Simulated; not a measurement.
# Molecular dynamics, with input and output: HfH$_{3}$Cl$_{3}$O (part 1 of 3)

HfH$_{3}$Cl$_{3}$O, computed with UHF/def2-SVP.

It belongs to a series of runs on one base structure; here: dynamics from the highest image of the converged band. Figures and captions count atoms from 1; the log counts them from 0 in places.

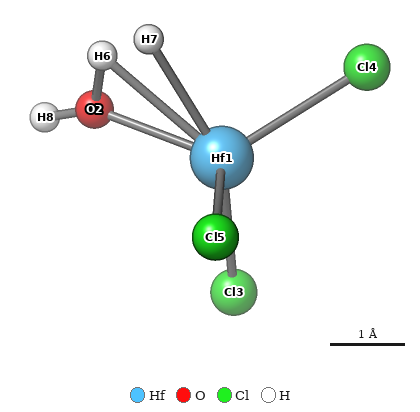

Figure 1. The input geometry (ball-and-stick view, seen at a tilt; atoms are numbered from 1 in the order of the input). Sticks mark near contacts. Bond lengths as drawn: Cl–Hf 2.36 to 2.39 Å, Hf–O 2.10 Å, H–Hf 2.05 to 2.15 Å and H–O 0.95 to 1.17 Å.

Key numbers:

```json
{"quantity": "outcome", "value": "finished"}
{"quantity": "mean temperature over the second half", "value": "653 K"}
{"quantity": "trajectory", "value": "200 steps, 100 fs"}
{"quantity": "ensemble", "value": "nve"}
{"quantity": "temperature in the input", "value": "300.0 K"}
{"quantity": "time step", "value": "0.5 fs"}
{"quantity": "potential energy (last step)", "value": "−40880.1823 eV"}
{"quantity": "mean-field energy (last step)", "value": "−40880.1823 eV"}
{"quantity": "largest force (length of the vector) (last step)", "value": "2.758 eV/Å"}
{"quantity": "hardware", "value": "2 threads of Arm Neoverse V1, 24 GiB of memory available, shared host"}
{"quantity": "wall time", "value": "10 min (CPU time 20 min)"}
{"quantity": "peak memory", "value": "0.38 GiB"}
```

So short a trajectory is not equilibrated.

Input:
```yaml
crystal:
  periodic: [false, false, false]
  atoms:
    - { symbol: Hf, position_ang: [-0.370222, 0.15837, -0.575421] }
    - { symbol: O, position_ang: [0.854565, -0.681625, 0.902312] }
    - { symbol: Cl, position_ang: [0.382593, -1.476791, -2.152383] }
    - { symbol: Cl, position_ang: [-2.698019, -0.216645, -0.407034] }
    - { symbol: Cl, position_ang: [0.19563, 2.195949, -1.637135] }
    - { symbol: H, position_ang: [0.399332, 0.254886, 1.428515] }
    - { symbol: H, position_ang: [-0.275949, 1.069942, 1.263523] }
    - { symbol: H, position_ang: [1.51207, -1.304088, 1.177725] }
magnetization:
  spin_polarized: true
basis:
  gaussian: { orbitals: def2-SVP }
hamiltonian:
  xc: hf
md:
  timestep: 0.5
  n_steps: 200
  ensemble: nve
  temperature: 300.0
  initial_velocities: maxwell_boltzmann
  seed: 10491
```

Run as:
```bash
dft run input.yaml --threads 2 --pin off --max-ram 3072MiB --backend cpu --events-out ev --progress --plain --runs-dir out
```

The program's output:
```
Engine: dft, aarch64-unknown-linux-gnu
Functional definition: HF
  exchange = exact_x
  correlation = 0
1167 factors; integrals over basis functions are off by at most 2.1e-4 eV
mean field evaluation 1: about -40876.4218 eV, gradient 2.7e1 eV
mean field evaluation 2: about -40876.4261 eV, gradient 2.7e1 eV
mean field evaluation 4: about -40880.1310 eV, gradient 1.6e0 eV
mean field evaluation 8: about -40880.1554 eV, gradient 2.7e-4 eV
mean field evaluation 16: about -40849.5609 eV, gradient 1.3e1 eV
mean field -40880.15544822 eV, -1502.3180031576 hartree, gradient 1.4e-5 eV, S^2 0.000000; 0 other end points of the search recorded, 0 dependent functions left out
the calculation of the forces begins
reference -40880.15544822 eV, -1502.3180031576 hartree; 37, 37 occupied and 78, 78 virtual orbitals, 1167 factors
md step     0: t =     0.00 fs  T =   300.0 K  F+E_penalty+E_count = -40880.15544822 eV  E_kin = 0.232668 eV  conserved = -40879.92278023 eV  (40 SCF iters)
these checks for a lower state are left out or cut short: starts, cluster_reference, orbital_swaps, neighbouring_geometries, increment
1167 factors; integrals over basis functions are off by at most 2.1e-4 eV
mean field -40880.15506735 eV, -1502.3179891608 hartree, gradient 2.5e-5 eV, S^2 0.000000; 0 other end points of the search recorded, 0 dependent functions left out
the calculation of the forces begins
reference -40880.15506735 eV, -1502.3179891608 hartree; 37, 37 occupied and 78, 78 virtual orbitals, 1167 factors
md step     1: t =     0.50 fs  T =   299.6 K  F+E_penalty+E_count = -40880.15506735 eV  E_kin = 0.232338 eV  conserved = -40879.92272942 eV  (30 SCF iters)
[... from here on the SCF iterations and repeated set-up lines of each step are left out, up to the last step ...]
md step     2: t =     1.00 fs  T =   299.2 K  F+E_penalty+E_count = -40880.15467417 eV  E_kin = 0.232056 eV  conserved = -40879.92261774 eV  (29 SCF iters)
md step     3: t =     1.50 fs  T =   301.1 K  F+E_penalty+E_count = -40880.15600253 eV  E_kin = 0.233498 eV  conserved = -40879.92250454 eV  (28 SCF iters)
md step     4: t =     2.00 fs  T =   307.4 K  F+E_penalty+E_count = -40880.16083466 eV  E_kin = 0.238383 eV  conserved = -40879.92245186 eV  (30 SCF iters)
md step     5: t =     2.50 fs  T =   319.2 K  F+E_penalty+E_count = -40880.17007300 eV  E_kin = 0.247589 eV  conserved = -40879.92248411 eV  (29 SCF iters)
md step     6: t =     3.00 fs  T =   336.3 K  F+E_penalty+E_count = -40880.18338503 eV  E_kin = 0.260807 eV  conserved = -40879.92257816 eV  (29 SCF iters)
md step     7: t =     3.50 fs  T =   357.0 K  F+E_penalty+E_count = -40880.19956229 eV  E_kin = 0.276866 eV  conserved = -40879.92269594 eV  (28 SCF iters)
md step     8: t =     4.00 fs  T =   379.5 K  F+E_penalty+E_count = -40880.21713229 eV  E_kin = 0.294310 eV  conserved = -40879.92282230 eV  (29 SCF iters)
md step     9: t =     4.50 fs  T =   401.9 K  F+E_penalty+E_count = -40880.23464819 eV  E_kin = 0.311676 eV  conserved = -40879.92297172 eV  (29 SCF iters)
md step    10: t =     5.00 fs  T =   422.1 K  F+E_penalty+E_count = -40880.25054026 eV  E_kin = 0.327387 eV  conserved = -40879.92315336 eV  (29 SCF iters)
md step    11: t =     5.50 fs  T =   438.0 K  F+E_penalty+E_count = -40880.26302224 eV  E_kin = 0.339702 eV  conserved = -40879.92332014 eV  (29 SCF iters)
md step    12: t =     6.00 fs  T =   447.9 K  F+E_penalty+E_count = -40880.27073891 eV  E_kin = 0.347377 eV  conserved = -40879.92336228 eV  (28 SCF iters)
md step    13: t =     6.50 fs  T =   452.6 K  F+E_penalty+E_count = -40880.27420677 eV  E_kin = 0.351015 eV  conserved = -40879.92319173 eV  (29 SCF iters)
md step    14: t =     7.00 fs  T =   456.3 K  F+E_penalty+E_count = -40880.27681037 eV  E_kin = 0.353923 eV  conserved = -40879.92288712 eV  (29 SCF iters)
md step    15: t =     7.50 fs  T =   465.1 K  F+E_penalty+E_count = -40880.28342698 eV  E_kin = 0.360707 eV  conserved = -40879.92272013 eV  (28 SCF iters)
md step    16: t =     8.00 fs  T =   481.7 K  F+E_penalty+E_count = -40880.29654099 eV  E_kin = 0.373622 eV  conserved = -40879.92291948 eV  (29 SCF iters)
md step    17: t =     8.50 fs  T =   502.6 K  F+E_penalty+E_count = -40880.31317833 eV  E_kin = 0.389782 eV  conserved = -40879.92339602 eV  (29 SCF iters)
md step    18: t =     9.00 fs  T =   519.0 K  F+E_penalty+E_count = -40880.32634033 eV  E_kin = 0.402537 eV  conserved = -40879.92380361 eV  (29 SCF iters)
md step    19: t =     9.50 fs  T =   523.7 K  F+E_penalty+E_count = -40880.33001446 eV  E_kin = 0.406138 eV  conserved = -40879.92387665 eV  (30 SCF iters)
md step    20: t =    10.00 fs  T =   515.1 K  F+E_penalty+E_count = -40880.32311453 eV  E_kin = 0.399497 eV  conserved = -40879.92361731 eV  (30 SCF iters)
md step    21: t =    10.50 fs  T =   498.2 K  F+E_penalty+E_count = -40880.30961888 eV  E_kin = 0.386422 eV  conserved = -40879.92319675 eV  (29 SCF iters)
md step    22: t =    11.00 fs  T =   481.4 K  F+E_penalty+E_count = -40880.29612720 eV  E_kin = 0.373342 eV  conserved = -40879.92278500 eV  (29 SCF iters)
md step    23: t =    11.50 fs  T =   472.9 K  F+E_penalty+E_count = -40880.28921828 eV  E_kin = 0.366726 eV  conserved = -40879.92249240 eV  (30 SCF iters)
md step    24: t =    12.00 fs  T =   478.7 K  F+E_penalty+E_count = -40880.29362143 eV  E_kin = 0.371232 eV  conserved = -40879.92238981 eV  (29 SCF iters)
md step    25: t =    12.50 fs  T =   500.9 K  F+E_penalty+E_count = -40880.31102334 eV  E_kin = 0.388496 eV  conserved = -40879.92252697 eV  (30 SCF iters)
md step    26: t =    13.00 fs  T =   536.9 K  F+E_penalty+E_count = -40880.33930705 eV  E_kin = 0.416399 eV  conserved = -40879.92290837 eV  (31 SCF iters)
md step    27: t =    13.50 fs  T =   579.2 K  F+E_penalty+E_count = -40880.37260852 eV  E_kin = 0.449171 eV  conserved = -40879.92343766 eV  (41 SCF iters)
md step    28: t =    14.00 fs  T =   617.7 K  F+E_penalty+E_count = -40880.40298147 eV  E_kin = 0.479099 eV  conserved = -40879.92388203 eV  (31 SCF iters)
md step    29: t =    14.50 fs  T =   644.9 K  F+E_penalty+E_count = -40880.42407501 eV  E_kin = 0.500138 eV  conserved = -40879.92393719 eV  (31 SCF iters)
md step    30: t =    15.00 fs  T =   660.4 K  F+E_penalty+E_count = -40880.43560875 eV  E_kin = 0.512146 eV  conserved = -40879.92346300 eV  (30 SCF iters)
md step    31: t =    15.50 fs  T =   673.5 K  F+E_penalty+E_count = -40880.44506387 eV  E_kin = 0.522309 eV  conserved = -40879.92275439 eV  (30 SCF iters)
md step    32: t =    16.00 fs  T =   696.9 K  F+E_penalty+E_count = -40880.46295598 eV  E_kin = 0.540514 eV  conserved = -40879.92244208 eV  (28 SCF iters)
md step    33: t =    16.50 fs  T =   735.9 K  F+E_penalty+E_count = -40880.49360873 eV  E_kin = 0.570724 eV  conserved = -40879.92288491 eV  (31 SCF iters)
md step    34: t =    17.00 fs  T =   781.8 K  F+E_penalty+E_count = -40880.53008593 eV  E_kin = 0.606340 eV  conserved = -40879.92374604 eV  (31 SCF iters)
md step    35: t =    17.50 fs  T =   818.4 K  F+E_penalty+E_count = -40880.55906686 eV  E_kin = 0.634700 eV  conserved = -40879.92436712 eV  (29 SCF iters)
md step    36: t =    18.00 fs  T =   833.1 K  F+E_penalty+E_count = -40880.57053162 eV  E_kin = 0.646125 eV  conserved = -40879.92440686 eV  (30 SCF iters)
md step    37: t =    18.50 fs  T =   824.2 K  F+E_penalty+E_count = -40880.56320065 eV  E_kin = 0.639217 eV  conserved = -40879.92398333 eV  (30 SCF iters)
md step    38: t =    19.00 fs  T =   799.2 K  F+E_penalty+E_count = -40880.54321063 eV  E_kin = 0.619813 eV  conserved = -40879.92339810 eV  (30 SCF iters)
md step    39: t =    19.50 fs  T =   769.5 K  F+E_penalty+E_count = -40880.51965541 eV  E_kin = 0.596764 eV  conserved = -40879.92289176 eV  (29 SCF iters)
md step    40: t =    20.00 fs  T =   745.4 K  F+E_penalty+E_count = -40880.50069380 eV  E_kin = 0.578105 eV  conserved = -40879.92258856 eV  (29 SCF iters)
md step    41: t =    20.50 fs  T =   733.4 K  F+E_penalty+E_count = -40880.49134085 eV  E_kin = 0.568803 eV  conserved = -40879.92253747 eV  (29 SCF iters)
md step    42: t =    21.00 fs  T =   734.7 K  F+E_penalty+E_count = -40880.49253684 eV  E_kin = 0.569796 eV  conserved = -40879.92274062 eV  (30 SCF iters)
md step    43: t =    21.50 fs  T =   745.3 K  F+E_penalty+E_count = -40880.50114245 eV  E_kin = 0.578013 eV  conserved = -40879.92312956 eV  (30 SCF iters)
md step    44: t =    22.00 fs  T =   757.7 K  F+E_penalty+E_count = -40880.51113589 eV  E_kin = 0.587605 eV  conserved = -40879.92353107 eV  (30 SCF iters)
md step    45: t =    22.50 fs  T =   764.3 K  F+E_penalty+E_count = -40880.51642845 eV  E_kin = 0.592742 eV  conserved = -40879.92368632 eV  (30 SCF iters)
md step    46: t =    23.00 fs  T =   762.5 K  F+E_penalty+E_count = -40880.51479355 eV  E_kin = 0.591385 eV  conserved = -40879.92340845 eV  (30 SCF iters)
md step    47: t =    23.50 fs  T =   757.7 K  F+E_penalty+E_count = -40880.51044381 eV  E_kin = 0.587616 eV  conserved = -40879.92282785 eV  (31 SCF iters)
md step    48: t =    24.00 fs  T =   760.0 K  F+E_penalty+E_count = -40880.51185808 eV  E_kin = 0.589433 eV  conserved = -40879.92242460 eV  (31 SCF iters)
md step    49: t =    24.50 fs  T =   776.5 K  F+E_penalty+E_count = -40880.52480297 eV  E_kin = 0.602197 eV  conserved = -40879.92260614 eV  (30 SCF iters)
md step    50: t =    25.00 fs  T =   803.8 K  F+E_penalty+E_count = -40880.54663522 eV  E_kin = 0.623392 eV  conserved = -40879.92324288 eV  (31 SCF iters)
md step    51: t =    25.50 fs  T =   830.8 K  F+E_penalty+E_count = -40880.56814531 eV  E_kin = 0.644319 eV  conserved = -40879.92382644 eV  (31 SCF iters)
md step    52: t =    26.00 fs  T =   846.8 K  F+E_penalty+E_count = -40880.58075809 eV  E_kin = 0.656734 eV  conserved = -40879.92402439 eV  (31 SCF iters)
md step    53: t =    26.50 fs  T =   847.9 K  F+E_penalty+E_count = -40880.58147949 eV  E_kin = 0.657595 eV  conserved = -40879.92388443 eV  (31 SCF iters)
md step    54: t =    27.00 fs  T =   836.7 K  F+E_penalty+E_count = -40880.57248530 eV  E_kin = 0.648881 eV  conserved = -40879.92360419 eV  (31 SCF iters)
md step    55: t =    27.50 fs  T =   818.7 K  F+E_penalty+E_count = -40880.55827777 eV  E_kin = 0.634960 eV  conserved = -40879.92331746 eV  (40 SCF iters)
md step    56: t =    28.00 fs  T =   800.0 K  F+E_penalty+E_count = -40880.54351350 eV  E_kin = 0.620423 eV  conserved = -40879.92309048 eV  (30 SCF iters)
md step    57: t =    28.50 fs  T =   785.0 K  F+E_penalty+E_count = -40880.53180719 eV  E_kin = 0.608819 eV  conserved = -40879.92298771 eV  (31 SCF iters)
md step    58: t =    29.00 fs  T =   775.7 K  F+E_penalty+E_count = -40880.52466749 eV  E_kin = 0.601587 eV  conserved = -40879.92308067 eV  (31 SCF iters)
md step    59: t =    29.50 fs  T =   769.9 K  F+E_penalty+E_count = -40880.52048983 eV  E_kin = 0.597106 eV  conserved = -40879.92338378 eV  (30 SCF iters)
md step    60: t =    30.00 fs  T =   761.7 K  F+E_penalty+E_count = -40880.51452805 eV  E_kin = 0.590748 eV  conserved = -40879.92378019 eV  (30 SCF iters)
md step    61: t =    30.50 fs  T =   743.8 K  F+E_penalty+E_count = -40880.50090260 eV  E_kin = 0.576897 eV  conserved = -40879.92400534 eV  (30 SCF iters)
md step    62: t =    31.00 fs  T =   713.0 K  F+E_penalty+E_count = -40880.47672070 eV  E_kin = 0.552948 eV  conserved = -40879.92377298 eV  (30 SCF iters)
md step    63: t =    31.50 fs  T =   674.5 K  F+E_penalty+E_count = -40880.44620012 eV  E_kin = 0.523142 eV  conserved = -40879.92305794 eV  (30 SCF iters)
md step    64: t =    32.00 fs  T =   642.5 K  F+E_penalty+E_count = -40880.42062506 eV  E_kin = 0.498332 eV  conserved = -40879.92229336 eV  (30 SCF iters)
md step    65: t =    32.50 fs  T =   631.3 K  F+E_penalty+E_count = -40880.41167069 eV  E_kin = 0.489585 eV  conserved = -40879.92208545 eV  (31 SCF iters)
md step    66: t =    33.00 fs  T =   644.7 K  F+E_penalty+E_count = -40880.42255421 eV  E_kin = 0.499968 eV  conserved = -40879.92258603 eV  (31 SCF iters)
md step    67: t =    33.50 fs  T =   673.7 K  F+E_penalty+E_count = -40880.44582440 eV  E_kin = 0.522490 eV  conserved = -40879.92333400 eV  (31 SCF iters)
md step    68: t =    34.00 fs  T =   704.2 K  F+E_penalty+E_count = -40880.46995127 eV  E_kin = 0.546153 eV  conserved = -40879.92379863 eV  (31 SCF iters)
md step    69: t =    34.50 fs  T =   726.5 K  F+E_penalty+E_count = -40880.48725507 eV  E_kin = 0.563416 eV  conserved = -40879.92383877 eV  (31 SCF iters)
md step    70: t =    35.00 fs  T =   738.6 K  F+E_penalty+E_count = -40880.49646911 eV  E_kin = 0.572853 eV  conserved = -40879.92361615 eV  (31 SCF iters)
md step    71: t =    35.50 fs  T =   744.4 K  F+E_penalty+E_count = -40880.50066104 eV  E_kin = 0.577342 eV  conserved = -40879.92331941 eV  (31 SCF iters)
md step    72: t =    36.00 fs  T =   749.5 K  F+E_penalty+E_count = -40880.50434174 eV  E_kin = 0.581280 eV  conserved = -40879.92306187 eV  (30 SCF iters)
md step    73: t =    36.50 fs  T =   758.9 K  F+E_penalty+E_count = -40880.51149570 eV  E_kin = 0.588572 eV  conserved = -40879.92292332 eV  (31 SCF iters)
md step    74: t =    37.00 fs  T =   775.2 K  F+E_penalty+E_count = -40880.52418038 eV  E_kin = 0.601204 eV  conserved = -40879.92297685 eV  (31 SCF iters)
md step    75: t =    37.50 fs  T =   797.0 K  F+E_penalty+E_count = -40880.54137424 eV  E_kin = 0.618122 eV  conserved = -40879.92325177 eV  (30 SCF iters)
md step    76: t =    38.00 fs  T =   818.7 K  F+E_penalty+E_count = -40880.55861935 eV  E_kin = 0.634950 eV  conserved = -40879.92366895 eV  (30 SCF iters)
md step    77: t =    38.50 fs  T =   832.1 K  F+E_penalty+E_count = -40880.56938105 eV  E_kin = 0.645368 eV  conserved = -40879.92401290 eV  (31 SCF iters)
md step    78: t =    39.00 fs  T =   830.9 K  F+E_penalty+E_count = -40880.56842841 eV  E_kin = 0.644415 eV  conserved = -40879.92401331 eV  (30 SCF iters)
md step    79: t =    39.50 fs  T =   815.2 K  F+E_penalty+E_count = -40880.55583421 eV  E_kin = 0.632265 eV  conserved = -40879.92356935 eV  (30 SCF iters)
md step    80: t =    40.00 fs  T =   793.4 K  F+E_penalty+E_count = -40880.53826474 eV  E_kin = 0.615317 eV  conserved = -40879.92294789 eV  (30 SCF iters)
md step    81: t =    40.50 fs  T =   776.6 K  F+E_penalty+E_count = -40880.52494991 eV  E_kin = 0.602330 eV  conserved = -40879.92261955 eV  (30 SCF iters)
md step    82: t =    41.00 fs  T =   771.3 K  F+E_penalty+E_count = -40880.52092982 eV  E_kin = 0.598168 eV  conserved = -40879.92276197 eV  (40 SCF iters)
md step    83: t =    41.50 fs  T =   775.4 K  F+E_penalty+E_count = -40880.52445224 eV  E_kin = 0.601371 eV  conserved = -40879.92308160 eV  (31 SCF iters)
md step    84: t =    42.00 fs  T =   783.5 K  F+E_penalty+E_count = -40880.53090086 eV  E_kin = 0.607654 eV  conserved = -40879.92324656 eV  (31 SCF iters)
md step    85: t =    42.50 fs  T =   792.0 K  F+E_penalty+E_count = -40880.53752434 eV  E_kin = 0.614274 eV  conserved = -40879.92324985 eV  (30 SCF iters)
md step    86: t =    43.00 fs  T =   800.3 K  F+E_penalty+E_count = -40880.54389908 eV  E_kin = 0.620656 eV  conserved = -40879.92324327 eV  (30 SCF iters)
md step    87: t =    43.50 fs  T =   808.2 K  F+E_penalty+E_count = -40880.55003071 eV  E_kin = 0.626771 eV  conserved = -40879.92325940 eV  (30 SCF iters)
md step    88: t =    44.00 fs  T =   815.7 K  F+E_penalty+E_count = -40880.55584352 eV  E_kin = 0.632615 eV  conserved = -40879.92322805 eV  (30 SCF iters)
md step    89: t =    44.50 fs  T =   823.8 K  F+E_penalty+E_count = -40880.56201625 eV  E_kin = 0.638875 eV  conserved = -40879.92314155 eV  (30 SCF iters)
md step    90: t =    45.00 fs  T =   834.1 K  F+E_penalty+E_count = -40880.56999467 eV  E_kin = 0.646899 eV  conserved = -40879.92309562 eV  (30 SCF iters)
md step    91: t =    45.50 fs  T =   847.6 K  F+E_penalty+E_count = -40880.58057361 eV  E_kin = 0.657379 eV  conserved = -40879.92319499 eV  (29 SCF iters)
md step    92: t =    46.00 fs  T =   862.5 K  F+E_penalty+E_count = -40880.59238100 eV  E_kin = 0.668937 eV  conserved = -40879.92344429 eV  (29 SCF iters)
md step    93: t =    46.50 fs  T =   874.4 K  F+E_penalty+E_count = -40880.60186071 eV  E_kin = 0.678145 eV  conserved = -40879.92371523 eV  (29 SCF iters)
md step    94: t =    47.00 fs  T =   878.6 K  F+E_penalty+E_count = -40880.60522253 eV  E_kin = 0.681402 eV  conserved = -40879.92382037 eV  (30 SCF iters)
md step    95: t =    47.50 fs  T =   873.5 K  F+E_penalty+E_count = -40880.60113186 eV  E_kin = 0.677444 eV  conserved = -40879.92368810 eV  (30 SCF iters)
md step    96: t =    48.00 fs  T =   861.5 K  F+E_penalty+E_count = -40880.59159368 eV  E_kin = 0.668112 eV  conserved = -40879.92348142 eV  (30 SCF iters)
md step    97: t =    48.50 fs  T =   845.9 K  F+E_penalty+E_count = -40880.57949127 eV  E_kin = 0.656040 eV  conserved = -40879.92345140 eV  (30 SCF iters)
md step    98: t =    49.00 fs  T =   827.1 K  F+E_penalty+E_count = -40880.56504046 eV  E_kin = 0.641428 eV  conserved = -40879.92361260 eV  (30 SCF iters)
md step    99: t =    49.50 fs  T =   802.0 K  F+E_penalty+E_count = -40880.54565920 eV  E_kin = 0.621962 eV  conserved = -40879.92369743 eV  (30 SCF iters)
md step   100: t =    50.00 fs  T =   768.8 K  F+E_penalty+E_count = -40880.51976020 eV  E_kin = 0.596240 eV  conserved = -40879.92351979 eV  (29 SCF iters)
md step   101: t =    50.50 fs  T =   730.2 K  F+E_penalty+E_count = -40880.48949424 eV  E_kin = 0.566285 eV  conserved = -40879.92320911 eV  (30 SCF iters)
md step   102: t =    51.00 fs  T =   691.3 K  F+E_penalty+E_count = -40880.45915149 eV  E_kin = 0.536162 eV  conserved = -40879.92298969 eV  (31 SCF iters)
```
